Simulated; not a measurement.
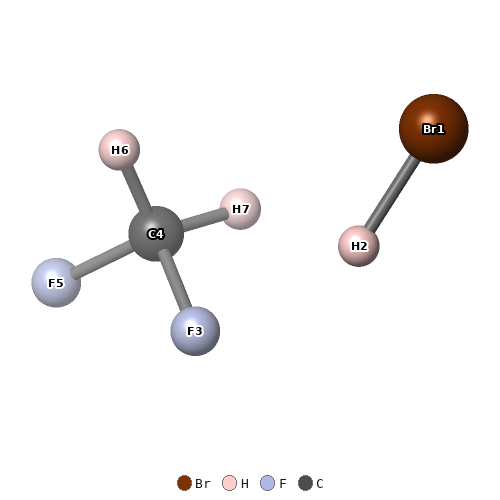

The system is the pair BrH···CH₂F₂; the picture shows the reference structure. 
- The turn is about an axis along (0.79, −0.61, 0.05) in the frame of the relaxed pair, normal to the line between the partners.
- First axis: distance C4···Br1. Second axis: turn of Br1, H2 about its own atom Br1.
- Grid: 11 × 10 points.
- Points are written as (first, second).
- Energies are in meV, from the two partners far apart, frozen as in the relaxed pair, each in its own basis (no counterpoise correction).
- Energies and slopes of some neighbouring points disagree (a jump in structure or state, or too coarse a mesh).
- Computed with RHF-MP2, frozen core/def2-SVPD.

Its coordinates:

```yaml
atoms:
  - { symbol: Br, position_ang: [0.5655, 0.5226, -2.7486] }
  - { symbol: H, position_ang: [-0.1853, -0.3905, -1.9675] }
  - { symbol: F, position_ang: [-0.6885, -0.8812, 0.1410] }
  - { symbol: C, position_ang: [-0.0271, 0.0349, 0.9223] }
  - { symbol: F, position_ang: [-0.3168, -0.2321, 2.2229] }
  - { symbol: H, position_ang: [1.0495, -0.0885, 0.7608] }
  - { symbol: H, position_ang: [-0.3973, 1.0345, 0.6690] }
```

Range: distance C4···Br1 from 3.150 to 5.750 Å; turn of Br1, H2 about its own atom Br1 from −180 to 144°.

### Predict the map.

The lowest grid point is at (3.871 Å, 0°), −143 meV from the two partners far apart, frozen as in the relaxed pair, each in its own basis (no counterpoise correction). Some other grid points that lie below all their computed neighbours, which need not make them true minima: (3.632 Å, −180°) (40 meV higher). The highest grid point, (3.150 Å, −36°), lies 798 meV above the lowest.

| second ↓, first → | 3.150 | 3.254 | 3.423 | 3.632 | 3.871 | 4.135 | 4.422 | 4.728 | 5.053 | 5.394 | 5.750 |
| --- | --- | --- | --- | --- | --- | --- | --- | --- | --- | --- | --- |
| 144 | −17 | −47 | −71 | −77 | −70 | −59 | −46 | −34 | −25 | −17 | −11 |
| 108 | 86 | 37 | −8 | −32 | −38 | −36 | −30 | −23 | −17 | −11 | −8 |
| 72 | 83 | 29 | −22 | −48 | −53 | −49 | −40 | −31 | −23 | −17 | −12 |
| 36 | 8 | −45 | −90 | −106 | −101 | −85 | −68 | −52 | −39 | −28 | −21 |
| 0 | 114 | 5 | −95 | −141 | −143 | −121 | −95 | −70 | −50 | −36 | −25 |
| −36 | 655 | 422 | 179 | 24 | −49 | −69 | −65 | −52 | −38 | −25 | −16 |
| −72 | 408 | 283 | 152 | 65 | 19 | −1 | −6 | −4 | −1 | 3 | 5 |
| −108 | 159 | 94 | 31 | −5 | −17 | −18 | −13 | −8 | −4 | 0 | 2 |
| −144 | 34 | −11 | −51 | −68 | −66 | −56 | −44 | −32 | −23 | −16 | −10 |
| −180 | −55 | −83 | −102 | −103 | −90 | −74 | −57 | −42 | −31 | −22 | −15 |

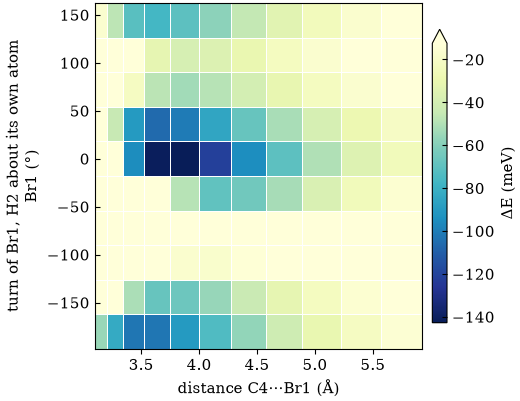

In the figure: one coloured cell a grid point, one colour for all values above the top of the scale.

Each point was launched as `dft run input.yaml --threads 1 --pin off --max-ram 2560MiB --backend cpu --events-out ev --progress --plain --runs-dir out`. Time for the 110 points that were run: 22 min on 1 thread of Arm Neoverse V2 (shared host).
